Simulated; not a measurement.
# Single-point calculation of EuBi

- system: EuBi (4 atoms in the cell)
- method: DFT, PBE, plane waves, PAW, spin-polarised

The structure was built on a prototype by a generator; it need not be a known phase. Figures and captions count atoms from 1; the log counts them from 0 in places.

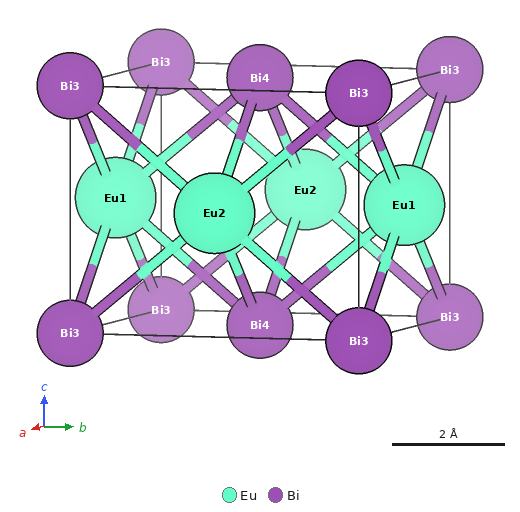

The structure as given in the input (ball-and-stick view of the cell of the calculation, seen at an oblique angle; atoms are numbered from 1 in the order of the input). An atom can appear more than once, as a periodic image. Near neighbours in the periodic cell (some may lie outside the picture): Eu has 8 Bi at 3.51 Å; Bi has 8 Eu at 3.51 Å.

Key numbers

```csv
quantity,value
outcome,converged
space group (tolerance 0.01 Å),P4/mmm (123)
electrons treated,80
free energy,−49701.0217 eV
Fermi energy,12.245 eV
net moment of the cell,14.17 μB
integrated absolute moment,15.15 μB
pressure,0.12 GPa
largest force (length of the vector),under 0.001 eV/Å
hardware,"2 threads of Arm Neoverse V2, 24 GiB of memory available, shared host"
wall time,6.3 s (CPU time 11 s)
peak memory,0.52 GiB
```

Remarks

Settings chosen away from the usual ones: kpoints.mp_grid.grid = [2, 2, 3], accuracy = "low", hamiltonian.pseudopotentials = {"kind": "paw", "source": "dft"}. These settings are looser than, or depart from, a standard set-up, so the numbers are not reference values for this system. Notes on the run: the cutoff is below the recommended one. The input asks for low accuracy. Spin–orbit coupling is left out, which matters for Bi.

Input file
```yaml
crystal:
  lattice:
    - [5.423629429, 0.0, 0.0]
    - [0.0, 5.423629429, 0.0]
    - [0.0, 0.0, 4.450122431]
  atoms:
    - { symbol: Eu, position: [0.5, 0.0, 0.4999627119], spin: 6.0 }
    - { symbol: Eu, position: [0.0, 0.5, 0.5000372881], spin: 6.0 }
    - { symbol: Bi, position: [0.0, 0.0, 0.0] }
    - { symbol: Bi, position: [0.5, 0.5, 0.0] }
basis:
  ecutwfc: 420
  ecutrho_ratio: 4
kpoints:
  mp_grid: { grid: [2, 2, 3] }
hamiltonian:
  xc: pbe
  pseudopotentials: { kind: paw, source: dft }
scf:
  occupations: { method: gaussian, width: 0.05 }
output:
  forces: true
  stress: true
  write_density: true
  write_potential: true
  elf: true
  volumetric_format: npy
magnetization:
  spin_polarized: true
accuracy: low
```

Launch command:
```bash
dft run input.yaml --threads 2 --pin off --max-ram 2662MiB --backend cpu --events-out ev --progress --plain --runs-dir out
```

Output
```
Warning: basis.ecutwfc = 420 eV is below the records' recommended 660 eV, and the density's cutoff is lower with it unless basis.ecutrho_ratio is high enough to keep the records' density cutoff: compare with a run at a higher cutoff
Warning: basis.ecutrho_ratio = 4 (ecutrho = 1680 eV) is below the records' recommended 3300 eV
Warning: Eu: the frozen core of the record relaxes in the run; the density that this induces, of no net charge, counts in the energy, the forces and the stress and is in none of the fields that output.write_density writes, but for the moments of the core's response to a field; where the core is relaxed in the converged state, core_induced_density.tsv beside their files holds, by atom and radius, the spherical part of it alone, to first order, the core's and, with some records, what their partial waves miss of the valence's (output.write_density, Limitations, says what it leaves out); compare the fields only with those of runs on the same records
Warning: where an SCF of this run starts from atoms to list the orders of its open shells, Eu (sites 0, 1, from 0) starts with 7.00 μB on its 4f shell, in the place of the 6.00 μB that the deck gives it: an open f shell starts with all that it can hold by Hund's first rule. To start from spheres of the given moment, type scf.initial_density.shell_occupations: []
Engine: dft, aarch64-unknown-linux-gnu
Pseudopotentials: kind: paw
Pseudopotential: Eu, paw, valence charge 17, recommended cutoff 660 eV (normal), Eu.paw
Pseudopotential: Bi, paw, valence charge 23, recommended cutoff 500 eV (normal), Bi.paw
Functional definition: PBE
  parameter kappa = 0.804
  parameter beta = 0.06672455060314922
  exchange = pbe_x(kappa = kappa, mu = beta*pi^2/3)
  correlation = pbe_c(beta = beta)
Crystal: 4 atoms, lattice volume = 130.904 Å³
Basis set: ecut = 420 eV, 2579 PW (Γ), exchange–correlation on 80×80×60 points (8 copies of the dense FFT grid, shifted against one another)
Bands: 56, of which v1, the nominal top of the filled ones, is band 40 counted from 1 (39 counted from 0)
Symmetry: 16 space group operations
Space group: P4/nmm (ITA 129), of the structure as read, at distance tolerance 5.1e-5 Å
Magnetic group: BNS 129.411 (UNI 1071), of the structure as read, at distance tolerance 5.1e-5 Å
k-points: 6 of 12
Non-local potential: Eu, projectors of the file, l = 0: 3, l = 1: 3, l = 2: 2, l = 3: 4
Non-local potential: Bi, projectors of the file, l = 0: 3, l = 1: 3, l = 2: 3, l = 3: 2
PAW form: soft (Blöchl's): semilocal exchange-correlation on the pseudo side does not see the compensation charge
PAW one-centre angular grid: Eu, 590 points (default); XC on 64 Gauss nodes
PAW one-centre angular grid: Bi, 590 points (default); XC on 64 Gauss nodes
Initial density: superposition of atomic densities (chi_scale 0.1, normalization cell)
Starting moments: Σ|m| = 12 μB on 2 of 4 sites
Initial wavefunctions: pseudopotential atomic-orbital guess
Functional: x = pbe(κ = 0.804, μ = 0.2195149727645171), c = pbe(β = 0.06672455060314922)
iter 1 solved again at ethr=6.41e-4 eV; its pass at ethr=3.10e-3 eV (dr2=5.13e-1 eV) is discarded
SCF iter   1: F=—  HF=-49700.943180 eV  |F-HF|=—  |Δ(HF+E_count)|=         —  Δρ=2.16e-2 (↑2.16e-2 ↓9.43e-3)  dr2=5.09e-1  dr2_m=1.40e-1  M=14.010 μB ∫|m|=15.019 μB  β_m=0.30  ethr=6.41e-4  ⟨swp⟩=1.2  Hψ=3689  notcnv=0
Mixer restart at iter 1: flushing history
preconditioner: auto → Resta (q_TF=auto, 2.513 Å⁻¹)  ε∞=3.6  [insulator: Δε(μ)=0.133 eV  Ē_g=15.704 eV  σ=0.050 eV  W_gap=0.93  n_scr=30 (ndim 8)  ℏωp=25.1 eV  f_vac=0.007  D(μ)=0.66/eV (n_scr^D=0)  ε∞_Penn≈3.6]
spin=Collinear: Resta preconditioning applied to the charge; magnetization (m = ρ↑ − ρ↓) channel mixes plain (no charge-response kernel on spin).
SCF iter   2: F=—  HF=-49700.964851 eV  |F-HF|=—  |Δ(HF+E_count)|=   2.17e-2  Δρ=1.24e-2 (↑1.24e-2 ↓6.76e-3)  dr2=2.21e-1  dr2_m=5.01e-2  M=14.024 μB ∫|m|=15.045 μB  β_m=0.54  ethr=6.36e-4  ⟨swp⟩=2.5  Hψ=955  notcnv=0
SCF iter   3: F=—  HF=-49700.997222 eV  |F-HF|=—  |Δ(HF+E_count)|=   3.24e-2  Δρ=2.52e-3 (↑2.52e-3 ↓2.20e-3)  dr2=1.80e-2  dr2_m=2.40e-3  M=14.106 μB ∫|m|=15.103 μB  β_m=0.68  ethr=2.76e-4  ⟨swp⟩=3.6  Hψ=1355  notcnv=0  defer=16
SCF iter   4: F=—  HF=-49701.015188 eV  |F-HF|=—  |Δ(HF+E_count)|=   1.80e-2  Δρ=1.49e-3 (↑1.49e-3 ↓6.88e-4)  dr2=1.70e-3  dr2_m=8.51e-4  M=14.166 μB ∫|m|=15.139 μB  β_m=0.84  ethr=2.25e-5  ⟨swp⟩=2.2  Hψ=1058  notcnv=0  defer=16
SCF iter   5: F=—  HF=-49701.020849 eV  |F-HF|=—  |Δ(HF+E_count)|=   5.66e-3  Δρ=6.28e-4 (↑6.28e-4 ↓1.26e-4)  dr2=3.50e-4  dr2_m=1.36e-4  M=14.167 μB ∫|m|=15.146 μB  β_m=0.92  ethr=2.13e-6  ⟨swp⟩=2.0  Hψ=1185  notcnv=0  defer=16
SCF iter   6: F=—  HF=-49701.021565 eV  |F-HF|=—  |Δ(HF+E_count)|=   7.17e-4  Δρ=1.70e-4 (↑1.70e-4 ↓3.60e-5)  dr2=4.56e-5  dr2_m=7.71e-6  M=14.167 μB ∫|m|=15.148 μB  β_m=0.96  ethr=4.37e-7  ⟨swp⟩=2.0  Hψ=1071  notcnv=0  defer=16
SCF iter   7: F=—  HF=-49701.021658 eV  |F-HF|=—  |Δ(HF+E_count)|=   9.23e-5  Δρ=3.65e-5 (↑3.65e-5 ↓1.81e-5)  dr2=2.71e-6  dr2_m=3.36e-7  M=14.167 μB ∫|m|=15.147 μB  β_m=0.98  ethr=5.70e-8  ⟨swp⟩=2.0  Hψ=1053  notcnv=0  defer=16
SCF iter   8: F=—  HF=-49701.021661 eV  |F-HF|=—  |Δ(HF+E_count)|=   3.03e-6  Δρ=9.45e-6 (↑9.45e-6 ↓5.23e-6)  dr2=1.63e-7  dr2_m=2.01e-8  M=14.167 μB ∫|m|=15.147 μB  β_m=0.95  ethr=3.39e-9  ⟨swp⟩=2.1  Hψ=1074  notcnv=0  defer=16
SCF iter   9: F=—  HF=-49701.021661 eV  |F-HF|=—  |Δ(HF+E_count)|=   1.16e-7  Δρ=1.39e-6 (↑1.39e-6 ↓8.87e-7)  dr2=4.48e-9  dr2_m=5.01e-10  M=14.167 μB ∫|m|=15.147 μB  β_m=0.97  ethr=2.04e-10  ⟨swp⟩=2.0  Hψ=1053  notcnv=0  defer=16
SCF iter  10: F=-49701.021661 eV  HF=-49701.021661 eV  |F-HF|=2.26e-9  |Δ(HF+E_count)|=   9.40e-9  Δρ=1.71e-6 (↑1.71e-6 ↓1.18e-7)  dr2=3.01e-9  dr2_m=8.73e-10  M=14.167 μB ∫|m|=15.147 μB  ethr=5.61e-12  ⟨swp⟩=8.6  Hψ=3571  notcnv=0
SCF 1 converged in 10 iterations: F = -49701.021661 eV  dr2 = 3.01e-9
  greatest PAW one-centre occupation: 1.000 electrons in one spin orbital (limit 2), on the Bi atom at site 3 (counted from 0), in its partial waves of l = 0
```

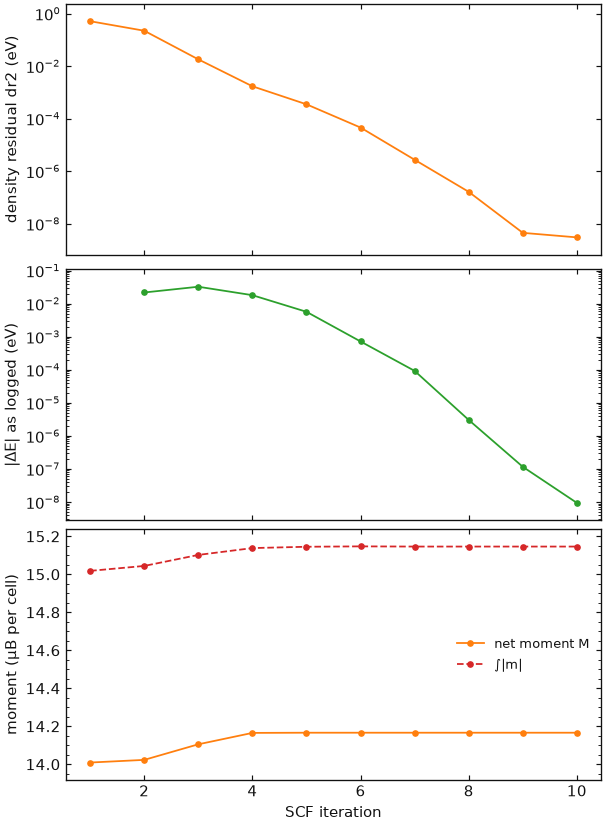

Convergence of the self-consistent field: density residual dr2, size of the energy change and magnetic moment against the SCF iteration. The residual falls at every step. The net moment goes from 14.0 to 14.2 μB per cell.

```
SCF converged after 10 iterations
Magnetization: 14.1667 μB (47.0833 up, 32.9167 down)
Absolute magnetization: 15.1486 μB (∫|ρ↑−ρ↓|, with the PAW one-centre terms)
Spin contamination: 0.0414 ħ² per cell (⟨S²⟩ above its minimum at these occupations)
Per-site moments (μB) at R_I (Å): [(6.938841810669438, 1.4469344088267364), (6.938841810669441, 1.4469344088267364), (-0.034484515446929924, 1.4469344088267364), (-0.034484515446930084, 1.4469344088267364)]
Free energy (F): -49701.021661 eV
Harris-Foulkes:  -49701.021661 eV  (|F-HF|=2.26e-9)
Internal energy: -49701.016752 eV  (E = F + TS)
E sigma→0 (E₀):  -49701.019206 eV
Entropy (-TS):   -0.004909 eV (-1.227 meV/atom)
Fermi energy:    12.244873 eV
--- Per-component energies (eV) ---
  E_band       = -1625.223368
  E_kinetic    = 2131.042205
  E_local      = -16001.490974  (includes V_loc(G=0)·N_el)
  E_nonlocal   = 4400.738795
  E_hartree    = 5793.006391
  E_xc         = -2818.278527
  E_vxc        = -1077.347458  (∫ρ·V_xc dr)
  E_paw        = -32677.017539  (= ΣΔE_a, less E_core_relax)
  E_vpaw       = -2664.460365  (= ΣTr[D̂ρ^β], less what the cores' own moments, if any, meet on the grid)
  E_core_relax = -0.011682  (the energy of the cores' relaxation)
  E_aug_tail   = 0.285197  (compensation charges beyond the density's cutoff)
  E_ewald      = -10529.290618
  E_smearing   = -0.004909  (= −TS)
  E_closure    = 0.000000  (closes the sum)
  Σ components = -49701.021661   (vs F -49701.021661, Δ=0.00e0)
--- Forces (eV/Å), atoms counted from 1 ---
  atom   1  Eu     0.00000000     0.00000000     0.00017827
  atom   2  Eu     0.00000000     0.00000000    -0.00017827
  atom   3  Bi    -0.00000000     0.00000000    -0.00000000
  atom   4  Bi     0.00000000     0.00000000     0.00000000
  max |Σ_I F_I| component: 0.00e0 eV/Å
--- Stress (GPa, compression-positive) ---
       -0.710559       0.000000       0.000000
        0.000000      -0.710559       0.000000
        0.000000       0.000000       1.767399
  P = ⅓ Tr σ = 0.1154 GPa (1.154 kbar)
--- Band table (eV; the first three rows and the last of 12) ---
  k-point 0 ↑: bands = ["-140.5789", "-140.5789", "-78.7075", "-78.7075", "-78.7074", "-78.7074", "-78.6440", "-78.6440", "-29.0913", "-29.0628", "-10.1751", "-10.1748", "-10.1387", "-10.1156", "-10.1156", "-10.0981", "-10.0981", "-10.0894", "-10.0831", "-10.0567", "-8.0705", "-8.0705", "-7.8711", "-7.8073", "-7.8073", "-7.8035", "0.7914", "2.3287", "9.6634", "9.6634", "11.1562", "11.5765", "11.6717", "11.7525", "11.7525", "11.8482", "11.8956", "11.8956", "11.9041", "11.9041", "11.9362", "11.9633", "11.9661", "12.0270", "12.0270", "12.1890", "12.3236", "12.3850", "13.5320", "13.5340", "13.5710", "13.5710", "13.8272", "13.8272", "14.0924", "15.8824"]
  k-point 1 ↑: bands = ["-140.5789", "-140.5789", "-78.7075", "-78.7075", "-78.7073", "-78.7073", "-78.6439", "-78.6439", "-29.0898", "-29.0615", "-10.1891", "-10.1742", "-10.1376", "-10.1340", "-10.1340", "-10.1066", "-10.1066", "-10.0830", "-10.0801", "-10.0467", "-8.0371", "-8.0371", "-7.9478", "-7.8297", "-7.7915", "-7.7915", "1.2445", "2.5945", "8.1818", "9.1054", "9.1054", "9.7005", "11.8380", "11.8694", "11.8694", "11.8924", "11.8999", "11.8999", "11.9332", "11.9487", "11.9487", "11.9709", "11.9722", "11.9722", "11.9935", "11.9986", "12.4014", "12.6220", "12.6220", "14.0480", "14.4863", "15.2032", "15.2032", "16.6673", "16.7797", "17.7217"]
  k-point 2 ↑: bands = ["-140.5789", "-140.5789", "-78.7074", "-78.7074", "-78.7074", "-78.7074", "-78.6439", "-78.6439", "-29.0770", "-29.0770", "-10.1595", "-10.1595", "-10.1301", "-10.1301", "-10.1139", "-10.1139", "-10.1067", "-10.1067", "-10.0736", "-10.0736", "-7.9514", "-7.9514", "-7.9394", "-7.9394", "-7.8241", "-7.8241", "1.6277", "1.6277", "9.7447", "9.7447", "10.5739", "10.5739", "11.1511", "11.1511", "11.8618", "11.8618", "11.8846", "11.8846", "11.9142", "11.9142", "11.9338", "11.9338", "11.9451", "11.9451", "11.9891", "11.9891", "12.1705", "12.1705", "13.2909", "13.2909", "14.5395", "14.5395", "14.6772", "14.6772", "15.2570", "15.2570"]
  k-point 5 ↓: bands = ["-140.5798", "-140.5798", "-78.7075", "-78.7075", "-78.7073", "-78.7073", "-78.6461", "-78.6461", "-25.9009", "-25.9009", "-10.1603", "-10.1603", "-10.1452", "-10.1452", "-10.1281", "-10.1281", "-10.1066", "-10.1066", "-10.0653", "-10.0653", "-5.8107", "-5.8107", "-5.5740", "-5.5740", "-5.3846", "-5.3846", "1.8431", "1.8431", "8.9203", "8.9203", "10.3474", "10.3474", "13.0940", "13.0940", "13.7339", "13.7339", "15.8551", "15.8551", "16.1473", "16.1473", "16.1532", "16.1532", "16.2297", "16.2297", "16.3811", "16.3811", "16.5088", "16.5088", "16.7196", "16.7196", "16.7264", "16.7264", "16.7610", "16.7610", "17.2304", "17.2304"]
```

File v_z.tsv
```
# z_ang	v_es[eV]	v_tot_up[eV]	v_tot_dn[eV]
# format = dft-planar-average/11
# xc	pbe
# density_cutoff_ev	1680
# datasets	Eu=:simpson_from_first_knot:soft	Bi=:simpson_from_first_knot:soft
# lattice	5.423629429	0.000000000	0.000000000
# lattice	0.000000000	5.423629429	0.000000000
# lattice	0.000000000	0.000000000	4.450122431
# sites	4
# site	63	2.711814715	0.000000000	2.224895279
# site	63	0.000000000	2.711814715	2.225227152
# site	83	0.000000000	0.000000000	0.000000000
# site	83	2.711814715	2.711814715	0.000000000
0.000000	-3.610556e0	-1.621977e1	-1.626220e1
0.148337	-2.991265e0	-1.538049e1	-1.540800e1
0.296675	-1.141659e0	-1.293629e1	-1.290060e1
0.445012	1.850976e0	-9.109876e0	-9.056162e0
0.593350	5.514405e0	-4.535739e0	-4.505637e0
0.741687	8.596756e0	-7.260928e-1	-6.793666e-1
0.890024	1.018103e1	1.287016e0	1.357639e0
1.038362	1.073113e1	2.029524e0	2.152638e0
1.186699	1.065994e1	1.940424e0	2.135138e0
1.335037	9.793715e0	8.401034e-1	1.139414e0
1.483374	7.996779e0	-1.392805e0	-9.056270e-1
1.631712	5.332998e0	-4.558585e0	-3.874435e0
1.780049	2.383959e0	-8.053306e0	-7.236940e0
1.928386	-9.156260e-2	-1.122065e1	-1.029008e1
2.076724	-9.747515e-1	-1.278258e1	-1.172360e1
2.225061	-8.055140e-1	-1.290309e1	-1.177835e1
2.373399	-9.747515e-1	-1.278258e1	-1.172360e1
2.521736	-9.156260e-2	-1.122065e1	-1.029008e1
2.670073	2.383959e0	-8.053306e0	-7.236940e0
2.818411	5.332998e0	-4.558585e0	-3.874435e0
2.966748	7.996779e0	-1.392805e0	-9.056270e-1
3.115086	9.793715e0	8.401034e-1	1.139414e0
3.263423	1.065994e1	1.940424e0	2.135138e0
3.411761	1.073113e1	2.029524e0	2.152638e0
3.560098	1.018103e1	1.287016e0	1.357639e0
3.708435	8.596756e0	-7.260928e-1	-6.793666e-1
3.856773	5.514405e0	-4.535739e0	-4.505637e0
4.005110	1.850976e0	-9.109876e0	-9.056162e0
4.153448	-1.141659e0	-1.293629e1	-1.290060e1
4.301785	-2.991265e0	-1.538049e1	-1.540800e1
```
